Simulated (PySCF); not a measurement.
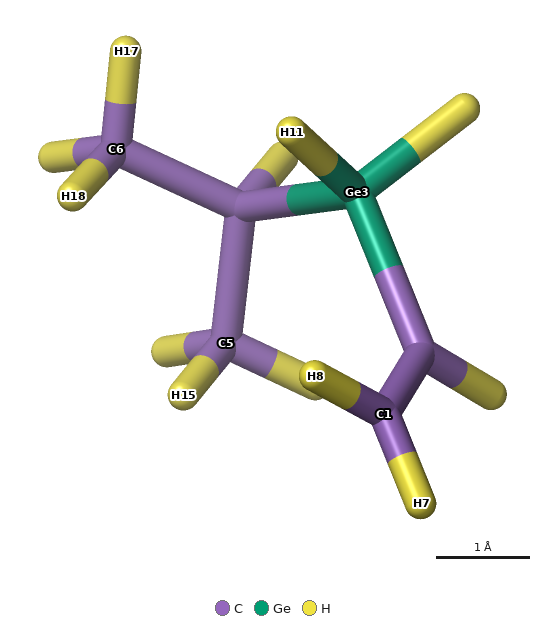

*The structure as given in the input (stick view, seen at a tilt; atoms are numbered from 1 in the order of the input). Sticks mark near contacts.*

Bond lengths as drawn: C–C 1.32 to 1.52 Å, C–Ge 1.95 to 2.02 Å, C–H 1.08 to 1.09 Å and Ge–H 1.51 Å.

**C5H12Ge: NMR shielding calculation**

C5H12Ge, computed with GIAO PBE0/pcSseg-1 NMR shielding, non-relativistic, gas phase (PySCF 2.14.0).

The geometry comes from this level: GFN2-xTB, NEB image 4 of 0 to 8. It belongs to a series of runs on one base structure; here: NEB image 4 of 0 to 8. Figures and captions count atoms from 1; the log counts them from 0 in places.

**What the program printed**
```
coarse grid: 62984 points
cycle   1  E = -2273.8823884886  dE = -3.473e-01  |g| = 9.296e-01  |ddm| = 3.686e+00
cycle   2  E = -2273.8472454188  dE =  3.514e-02  |g| = 9.702e-01  |ddm| = 1.046e+00
cycle   3  E = -2273.9673098116  dE = -1.201e-01  |g| = 9.109e-02  |ddm| = 6.666e-01
cycle   4  E = -2273.9687300740  dE = -1.420e-03  |g| = 3.552e-02  |ddm| = 1.023e-01
cycle   5  E = -2273.9690339349  dE = -3.039e-04  |g| = 7.051e-03  |ddm| = 3.330e-02
cycle   6  E = -2273.9690462503  dE = -1.232e-05  |g| = 2.408e-03  |ddm| = 9.045e-03
cycle   7  E = -2273.9690475937  dE = -1.343e-06  |g| = 8.985e-04  |ddm| = 2.407e-03
final grid: 133544 points
cycle   8  E = -2273.9691075322  dE =  2.530e-07  |g| = 1.424e-03  |ddm| = 2.751e-03
cycle   9  E = -2273.9691065352  dE =  9.970e-07  |g| = 2.422e-03  |ddm| = 2.813e-03
cycle  10  E = -2273.9691080492  dE = -1.514e-06  |g| = 1.429e-04  |ddm| = 1.802e-03
cycle  11  E = -2273.9691080546  dE = -5.387e-09  |g| = 2.137e-05  |ddm| = 1.481e-04
cycle  12  E = -2273.9691080547  dE = -8.777e-11  |g| = 3.470e-06  |ddm| = 2.121e-05
```

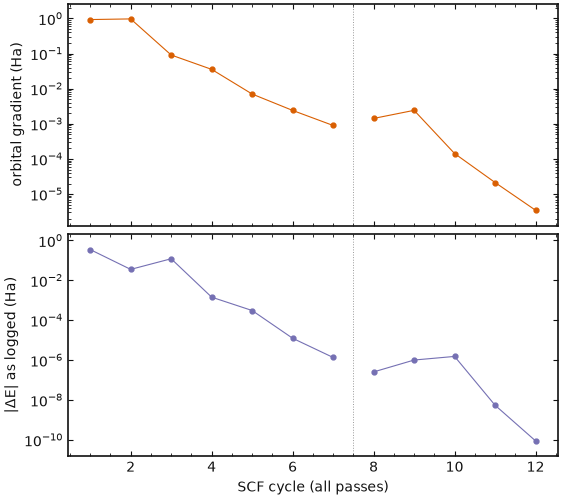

*Convergence of the self-consistent field: orbital gradient and size of the energy change against the SCF cycle. The dotted line marks the change from a coarse to the final integration grid.*

The first 7 cycles use a coarse grid, the final grid takes over at cycle 8, and the field converges after 12 cycles in all.

```
converged SCF energy = -2273.9691080547

GIAO shielding tensors (ppm)
atom      isotropic    diamagn.    paramagn.     s11        s22        s33       span
  0 C       44.886     254.014    -209.128    -79.009     54.518    159.149    238.158
  1 C       44.722     260.379    -215.657    -72.103     29.547    176.722    248.825
  2 Ge    1451.302    2756.145   -1304.843   1330.745   1468.488   1554.672    223.927
  3 C      167.198     249.308     -82.111    160.514    168.715    172.363     11.849
  4 C      163.106     248.878     -85.772    149.874    159.541    179.901     30.028
  5 C      161.754     246.981     -85.227    144.820    157.006    183.436     38.617
  6 H       25.199      28.452      -3.253     21.768     24.437     29.394      7.626
  7 H       25.616      32.042      -6.426     21.481     24.378     30.989      9.509
  8 H       25.175      31.962      -6.786     22.634     24.355     28.538      5.904
  9 H       27.306      30.104      -2.798     20.929     22.203     38.787     17.858
 10 H       27.909      31.005      -3.096     21.625     23.776     38.326     16.701
 11 H       30.179      32.473      -2.293     26.751     27.454     36.334      9.583
 12 H       30.470      32.142      -1.672     25.166     29.327     36.915     11.749
 13 H       30.520      30.566      -0.046     26.083     27.721     37.756     11.673
 14 H       30.713      32.490      -1.777     26.625     30.116     35.399      8.774
 15 H       30.511      29.468       1.043     25.938     27.694     37.902     11.964
 16 H       30.289      29.967       0.322     25.404     28.300     37.163     11.759
 17 H       30.682      31.065      -0.383     26.565     29.590     35.892      9.326
```

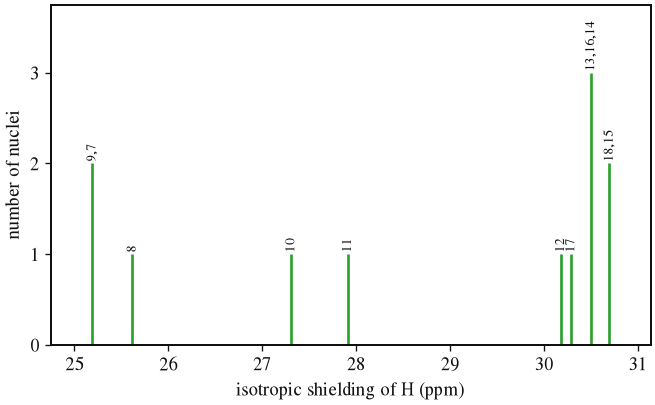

*Isotropic shieldings of the hydrogen nuclei in this fixed geometry, labelled by atom number; shielding grows to the right, so chemical shift grows to the left.*

The least shielded is H9 (25.2 ppm), the most shielded H15 (30.7 ppm).

This output came from the following input.

**Input**
```
{"job": {"kind": "nmr", "xc": "PBE0", "basis": "pcSseg-1", "pop": false}, "charge": 0, "multiplicity": 1}
C      2.464900     0.573800     1.482200
C      1.823400    -0.479700     1.006300
Ge     0.966500    -0.559000    -0.749000
C     -1.040300    -0.428800    -0.618900
C     -1.473300    -0.257200     0.832700
C     -1.560800     0.720900    -1.472900
H      2.909000     0.593800     2.467200
H      2.570000     1.477000     0.900700
H      1.733900    -1.364300     1.625900
H      1.361800    -1.854500    -1.419000
H      1.516800     0.549400    -1.609900
H     -1.462100    -1.365200    -0.997500
H     -1.104500    -1.077400     1.447300
H     -2.559800    -0.233600     0.918800
H     -1.076900     0.675200     1.233100
H     -2.646300     0.783700    -1.403800
H     -1.290000     0.584000    -2.518800
H     -1.140900     1.668300    -1.136200
```

The first line tells a small driver script what to run in PySCF; the rest is the geometry in Å.

Launch command:
```bash
OMP_NUM_THREADS=1 python <driver script> task.json out
```

**Results in brief**

- outcome: converged
- total energy: −2273.969108 hartree
- HOMO: −7.54 eV
- LUMO: −0.16 eV
- dipole moment: 0.70 D
- isotropic shielding, C: 44.7 to 167.2 ppm
- isotropic shielding, Ge: 1451.3 ppm
- isotropic shielding, H: 25.2 to 30.7 ppm
- hardware: 1 CPU thread, shared host
- wall time: 44 s
- peak memory: 0.95 GiB

Spin–orbit coupling is left out, which matters for the heavy atoms.

Hardware: one thread of AMD EPYC. The machine was shared with other jobs.
